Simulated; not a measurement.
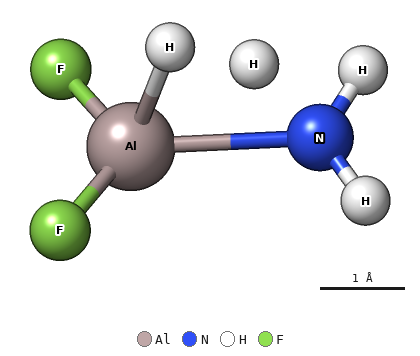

Fig. 1: The structure as given in the input (ball-and-stick view, seen at a tilt). Sticks mark near contacts. Bond lengths as drawn: Al–F 1.69 Å, Al–H 1.86 Å, Al–N 2.27 Å and H–N 1.06 Å.

**Geometry relaxation of AlNH4F2**

The run: geometry relaxation of AlNH4F2. Method and program: RKS B3LYP/def2-SVP.

The input holds or restrains some coordinates. It belongs to a series of runs on one base structure; here: pulled along the bonds that form and break, towards end A.

### What the program printed
```
The last accepted step is kept in [file] (removed where the run ends without a failure and the disk answers)
Engine: dft, aarch64-unknown-linux-gnu
Functional definition: B3LYP
  parameter a0 = 0.2
  parameter ax = 0.72
  parameter ac = 0.81
  exchange = (1 - a0 - ax)*slater_x + ax*b88_x + a0*exact_x
  correlation = (1 - ac)*vwn_rpa_c + ac*lyp_c
823 factors; integrals over basis functions are off by at most 3.4e-4 eV
mean field evaluation 1: about -13571.8845 eV, gradient 7.1e1 eV
mean field evaluation 2: about -13544.0582 eV, gradient 1.3e2 eV
mean field evaluation 4: about -13580.9535 eV, gradient 1.1e1 eV
mean field evaluation 8: about -13581.1600 eV, gradient 3.0e-2 eV
mean field -13581.15997378 eV, -499.0984233957 hartree, gradient 3.6e-5 eV, S^2 0.000000; 0 other end points of the search recorded, 0 dependent functions left out
the calculation of the forces begins
reference -13581.16022164 eV, -499.0984325041 hartree; 21, 21 occupied and 59, 59 virtual orbitals, 823 factors
relax step   1: F+E_penalty+E_count = -13581.15997378 eV  Δ(F+E_penalty+E_count) = +0.000e0 eV  max|allowed force component| = 2.122e0 eV/Å  E_restraint = 23.82775205 eV  max|allowed force component, restraints' pulls added| = 2.333e1 eV/Å  Δτ_max = 0.0000 Å  (25 SCF iters, accepted)
  distance Al 0 - H 6 = 1.8600 Å
  distance H 7 - N 1 = 1.5524 Å
  distance Al 0 - N 1 = 2.2700 Å
  distance H 7 - H 6 = 1.0541 Å
these checks for a lower state are left out or cut short: starts, cluster_reference, orbital_swaps, neighbouring_geometries, increment
823 factors; integrals over basis functions are off by at most 3.9e-4 eV
mean field evaluation 16: about -13580.5742 eV, gradient 1.1e1 eV
mean field -13581.33818687 eV, -499.1049726058 hartree, gradient 1.4e-5 eV, S^2 0.000000; 0 other end points of the search recorded, 0 dependent functions left out
[... from here on the field's lines of each further geometry are left out, up to the last ...]
relax step   2: F+E_penalty+E_count = -13581.33818687 eV  Δ(F+E_penalty+E_count) = -1.782e-1 eV  max|allowed force component| = 2.573e0 eV/Å  E_restraint = 10.13717331 eV  max|allowed force component, restraints' pulls added| = 1.550e1 eV/Å  Δτ_max = 0.1918 Å  (33 SCF iters, accepted)
relax step   3: F+E_penalty+E_count = -13581.71988261 eV  Δ(F+E_penalty+E_count) = -3.817e-1 eV  max|allowed force component| = 2.086e0 eV/Å  E_restraint = 2.09586558 eV  max|allowed force component, restraints' pulls added| = 9.396e0 eV/Å  Δτ_max = 0.1946 Å  (33 SCF iters, accepted)
relax step   4: F+E_penalty+E_count = -13582.45448375 eV  Δ(F+E_penalty+E_count) = -7.346e-1 eV  max|allowed force component| = 1.832e0 eV/Å  E_restraint = 0.13571998 eV  max|allowed force component, restraints' pulls added| = 3.178e0 eV/Å  Δτ_max = 0.1943 Å  (29 SCF iters, accepted)
relax step   5: F+E_penalty+E_count = -13582.90379971 eV  Δ(F+E_penalty+E_count) = -4.493e-1 eV  max|allowed force component| = 1.457e0 eV/Å  E_restraint = 0.11279950 eV  max|allowed force component, restraints' pulls added| = 1.038e0 eV/Å  Δτ_max = 0.1997 Å  (27 SCF iters, accepted)
relax step   6: F+E_penalty+E_count = -13583.04596273 eV  Δ(F+E_penalty+E_count) = -1.422e-1 eV  max|allowed force component| = 2.338e0 eV/Å  E_restraint = 0.12783197 eV  max|allowed force component, restraints' pulls added| = 6.760e-1 eV/Å  Δτ_max = 0.2000 Å  (27 SCF iters, accepted)
relax step   7: F+E_penalty+E_count = -13583.07492537 eV  Δ(F+E_penalty+E_count) = -2.896e-2 eV  max|allowed force component| = 1.946e0 eV/Å  E_restraint = 0.12859564 eV  max|allowed force component, restraints' pulls added| = 5.100e-1 eV/Å  Δτ_max = 0.2000 Å  (26 SCF iters, accepted)
relax step   8: F+E_penalty+E_count = -13583.07938526 eV  Δ(F+E_penalty+E_count) = -4.460e-3 eV  max|allowed force component| = 2.187e0 eV/Å  E_restraint = 0.12950733 eV  max|allowed force component, restraints' pulls added| = 4.930e-1 eV/Å  Δτ_max = 0.0749 Å  (26 SCF iters, accepted)
the calculation of the forces begins
reference -13583.08436097 eV, -499.1691433205 hartree; 21, 21 occupied and 59, 59 virtual orbitals, 823 factors
relax step   9: F+E_penalty+E_count = -13583.08411804 eV  Δ(F+E_penalty+E_count) = -4.733e-3 eV  max|allowed force component| = 1.939e0 eV/Å  E_restraint = 0.12416506 eV  max|allowed force component, restraints' pulls added| = 5.471e-2 eV/Å  Δτ_max = 0.0796 Å  (27 SCF iters, accepted)
```

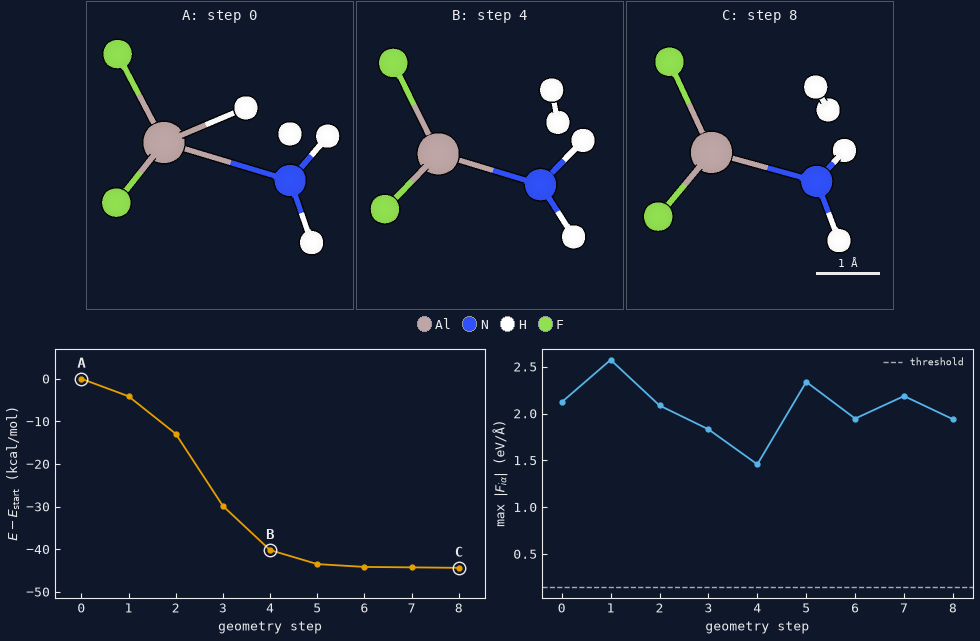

Fig. 2: Frames of the restrained relaxation (ball-and-stick view, seen at a tilt) above the curves, on which the letters mark them (the first geometry is step 0 here and step 1 in the log).

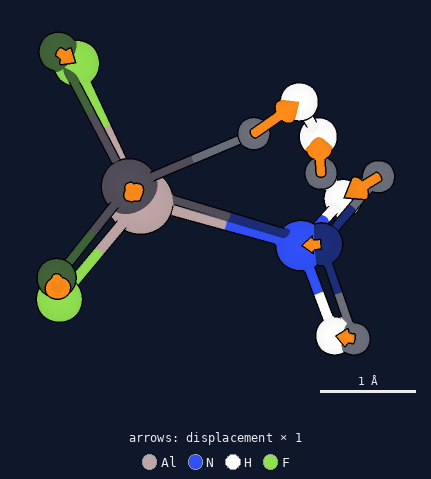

Fig. 3: Start (faint) and end (solid) with the displacements as orange arrows, at true length (ball-and-stick view, seen at a tilt). The two geometries are laid on each other by the best rigid fit. The energy falls by 44.4 kcal/mol in 8 geometry steps. Largest force component: 2.1 eV/Å at the start, 1.9 eV/Å at the end. H7 moves most after the best rigid fit: 0.77 Å. Largest moves by element: H 0.77 Å, F 0.47 Å, Al 0.30 Å, N 0.22 Å. Among the contacts that change: Al1–H7 1.860 → 2.757 Å, Al1–N2 2.270 → 1.855 Å, H7–H8 1.054 → 0.723 Å, N2–H3 1.060 → 1.017 Å. New bonds form: H7–H8 (1.05 → 0.72 Å). Among the angles that change: H3–N2–H4 120.0° → 110.4°, Al1–N2–H3 120.0° → 122.2°. (Atoms are counted from 1 in the order of the input.)

```
  distance Al 0 - H 6 = 2.7575 Å
  distance H 7 - N 1 = 2.2711 Å
  distance Al 0 - N 1 = 1.8555 Å
  distance H 7 - H 6 = 0.7231 Å
823 factors; integrals over basis functions are off by at most 4.4e-4 eV
mean field -13583.08411804 eV, -499.1691343928 hartree, gradient 5.8e-6 eV, S^2 0.000000; 1 other end points of the search recorded, 0 dependent functions left out
the calculation of the forces begins
reference -13583.08436097 eV, -499.1691433205 hartree; 21, 21 occupied and 59, 59 virtual orbitals, 823 factors
Total energy: -13583.08436097 eV, -499.1691433205 hartree
Atom 0 at     0.005280    -0.181636     0.225635 Å, force    -0.017974     0.155252     1.939157 eV/Å
Atom 1 at    -0.005034    -0.126056     2.080253 Å, force     0.034289    -0.394189    -1.758050 eV/Å
Atom 2 at    -0.811595    -0.418041     2.626729 Å, force     0.014292     0.012215    -0.038034 eV/Å
Atom 3 at     0.847832    -0.230336     2.623904 Å, force    -0.004570     0.017254    -0.020739 eV/Å
Atom 4 at     1.425467    -0.023203    -0.610287 Å, force     0.010516    -0.012368     0.000600 eV/Å
Atom 5 at    -1.403771    -0.384456    -0.619902 Å, force    -0.008785     0.000560     0.005915 eV/Å
Atom 6 at    -0.260355     2.510104     0.761987 Å, force    -0.115923     1.299942    -1.292404 eV/Å
Atom 7 at    -0.213025     1.976823     1.248081 Å, force     0.088154    -1.078666     1.163555 eV/Å
Dipole moment:     0.007875    -0.091217     0.504355 e Å
```

### Trajectory as extended XYZ (Å, eV, eV/Å), 9 frames, from step=1 to step=9
```
8
Properties=species:S:1:pos:R:3:forces:R:3 step=1 energy=-13581.15997
Al    0.0000    0.0000    0.0000   -0.1090   2.0713   1.9332
N     0.0000    0.0000    2.2700   -0.2935   1.2576  -2.1216
H    -0.8770   -0.2713    2.8000    1.7412   0.2864  -0.2782
H     0.8770    0.2713    2.8000   -1.4613  -1.0636  -0.3310
F     1.4635    0.0000   -0.8450   -0.7524  -0.4858   0.6320
F    -1.4635    0.0000   -0.8450    0.7235  -0.7486   0.5534
H    -0.2326    1.7497    0.5865    0.2790  -0.0589   0.6863
H    -0.1826    1.3735    1.5699   -0.1276  -1.2584  -1.0740
8
Properties=species:S:1:pos:R:3:forces:R:3 step=2 energy=-13581.33819
Al    0.0132   -0.1480    0.0407   -0.2991   1.6135   2.5733
N     0.0184   -0.1019    2.2302    0.0548   0.0897  -1.6682
H    -0.8620   -0.2704    2.7951    1.5998   0.0795  -0.7196
H     0.8590    0.2582    2.7905   -1.6269  -1.0909  -0.9859
F     1.4568   -0.0059   -0.8364   -0.9707  -0.4052   0.7628
F    -1.4486   -0.0088   -0.8324    1.2455  -0.5894   0.8954
H    -0.2501    1.9034    0.6999    0.0999   0.0655   0.5657
H    -0.2021    1.4966    1.4488   -0.1033   0.2373  -1.4235
8
Properties=species:S:1:pos:R:3:forces:R:3 step=3 energy=-13581.71988
Al    0.0274   -0.3007    0.1169   -0.4333   1.9731   1.9586
N     0.0415   -0.2340    2.1758    0.2673   0.1726  -1.0145
H    -0.8370   -0.2747    2.7725    1.3844  -0.0766  -1.1814
H     0.8284    0.2363    2.7591   -1.6084  -1.2545  -1.5738
F     1.4332   -0.0124   -0.8142   -1.1190  -0.6415   1.0273
F    -1.4155   -0.0181   -0.8044    1.5735  -0.8275   1.2484
H    -0.2699    2.0570    0.7681   -0.1915   1.7328  -2.0860
H    -0.2233    1.6698    1.3626    0.1271  -1.0784   1.6215
8
Properties=species:S:1:pos:R:3:forces:R:3 step=4 energy=-13582.45448
Al    0.0365   -0.3443    0.2039   -0.4215   1.7547   0.7624
N     0.0534   -0.3100    2.1119    0.1401   0.3780  -0.5360
H    -0.8053   -0.2891    2.7105    0.7756  -0.2287  -0.9730
H     0.7966    0.1863    2.6855   -0.8711  -0.9864  -1.2284
F     1.4072   -0.0603   -0.7656   -0.7910  -0.5966   0.9908
F    -1.3741   -0.0772   -0.7509    1.2137  -0.7668   1.1905
H    -0.2942    2.2453    0.8094   -0.2162   1.8011  -1.8315
H    -0.2353    1.7725    1.3317    0.1703  -1.3552   1.6252
8
Properties=species:S:1:pos:R:3:forces:R:3 step=5 energy=-13582.90380
Al   -0.0031   -0.2388    0.1979    0.0696   0.2830   1.3642
N     0.0462   -0.3035    2.0733   -0.0146   0.1736  -1.3127
H    -0.7918   -0.2966    2.6673    0.2720  -0.1306  -0.4028
H     0.8136    0.1403    2.6082   -0.4058  -0.4598  -0.5508
F     1.4139   -0.1004   -0.6866   -0.4158  -0.1072   0.4430
F    -1.3937   -0.2578   -0.7461    0.4981  -0.1614   0.6208
H    -0.1854    2.3817    0.9067    0.1966   1.4573  -1.0689
H    -0.3150    1.7983    1.3158   -0.2002  -1.0549   0.9071
8
Properties=species:S:1:pos:R:3:forces:R:3 step=6 energy=-13583.04596
Al    0.0113   -0.2015    0.1892   -0.2816   0.0327   2.3381
N    -0.0416   -0.2094    2.0428   -0.1211  -0.3148  -1.2082
H    -0.8190   -0.4756    2.6704    0.5298   0.1794  -0.6760
H     0.7857    0.0202    2.5919   -0.0738  -0.1306  -0.0515
F     1.4202   -0.0255   -0.6515    0.1245   0.0229  -0.0381
F    -1.4140   -0.3921   -0.6182   -0.1415  -0.0595  -0.2115
H    -0.1917    2.4771    0.8192   -0.0180   1.3569  -1.2053
H    -0.1662    1.9300    1.2927   -0.0182  -1.0872   1.0525
8
Properties=species:S:1:pos:R:3:forces:R:3 step=7 energy=-13583.07493
Al   -0.0231   -0.1785    0.2089    0.1556  -0.0312   1.9459
N    -0.0122   -0.1659    2.0606    0.5255  -0.2128  -1.7684
H    -0.8149   -0.3785    2.6330   -0.2444  -0.1038   0.1659
H     0.8495   -0.1677    2.6168   -0.3636   0.0041  -0.2748
F     1.4045    0.0105   -0.6112   -0.0449   0.0168   0.0041
F    -1.4062   -0.4563   -0.6599   -0.0055   0.0637   0.0661
H    -0.1824    2.5086    0.8160    0.0672   1.4310  -1.2667
H    -0.2305    1.9511    1.2721   -0.0900  -1.1678   1.1280
8
Properties=species:S:1:pos:R:3:forces:R:3 step=8 energy=-13583.07938
Al   -0.0219   -0.1743    0.2311    0.0867   0.0700   1.7883
N    -0.0258   -0.1218    2.0817    0.4789  -0.1491  -2.1866
H    -0.8082   -0.4506    2.6137   -0.4930  -0.2190   0.4169
H     0.8407   -0.1960    2.6069   -0.0194   0.0102   0.0423
F     1.4004    0.0190   -0.5972   -0.0343   0.0065   0.0092
F    -1.4087   -0.4596   -0.6308    0.0101   0.0524   0.0602
H    -0.1833    2.5236    0.7767    0.0363   1.3575  -1.3148
H    -0.2083    1.9828    1.2542   -0.0653  -1.1284   1.1846
8
Properties=species:S:1:pos:R:3:forces:R:3 step=9 energy=-13583.08412
Al    0.0053   -0.1816    0.2256   -0.0180   0.1553   1.9392
N    -0.0050   -0.1261    2.0803    0.0343  -0.3942  -1.7580
H    -0.8116   -0.4180    2.6267    0.0143   0.0122  -0.0380
H     0.8478   -0.2303    2.6239   -0.0046   0.0173  -0.0207
F     1.4255   -0.0232   -0.6103    0.0105  -0.0124   0.0006
F    -1.4038   -0.3845   -0.6199   -0.0088   0.0006   0.0059
H    -0.2604    2.5101    0.7620   -0.1159   1.2999  -1.2924
H    -0.2130    1.9768    1.2481    0.0882  -1.0787   1.1636
```

This output came from the following input.

### Input file
```yaml
crystal:
  periodic: [false, false, false]
  atoms:
    - { symbol: Al, position_ang: [0.0, 0.0, 0.0] }
    - { symbol: "N", position_ang: [0.0, 0.0, 2.27] }
    - { symbol: H, position_ang: [-0.877, -0.2713, 2.8] }
    - { symbol: H, position_ang: [0.877, 0.2713, 2.8] }
    - { symbol: F, position_ang: [1.4635, 0.0, -0.845] }
    - { symbol: F, position_ang: [-1.4635, 0.0, -0.845] }
    - { symbol: H, position_ang: [-0.2326, 1.7497, 0.5865] }
    - { symbol: H, position_ang: [-0.1826, 1.3735, 1.5699] }
basis:
  gaussian: { orbitals: def2-SVP }
hamiltonian:
  xc: b3lyp
relax:
  f_tol: 0.15
  max_steps: 25
  restrain:
    - { distance: [0, 6], at: 2.76, k: 30.0 }
    - { distance: [7, 1], at: 2.26, k: 30.0 }
    - { distance: [0, 1], at: 1.92, k: 30.0 }
    - { distance: [7, 6], at: 0.66, k: 30.0 }
```

Run as:
```bash
dft run input.yaml --threads 1 --pin off --max-ram 2048MiB --backend cpu --events-out ev --progress --plain --runs-dir out
```

### Summary

```json
{"quantity": "outcome", "value": "converged under the restraints of the input"}
{"quantity": "total energy", "value": "−13583.0844 eV"}
{"quantity": "mean-field energy", "value": "−13583.0844 eV"}
{"quantity": "largest force (length of the vector) at the end, held atoms and coordinates included", "value": "1.945 eV/Å"}
{"quantity": "hardware", "value": "1 thread of Arm Neoverse V1, 24 GiB of memory available, shared host"}
{"quantity": "wall time", "value": "27 s"}
{"quantity": "peak memory", "value": "0.15 GiB"}
```
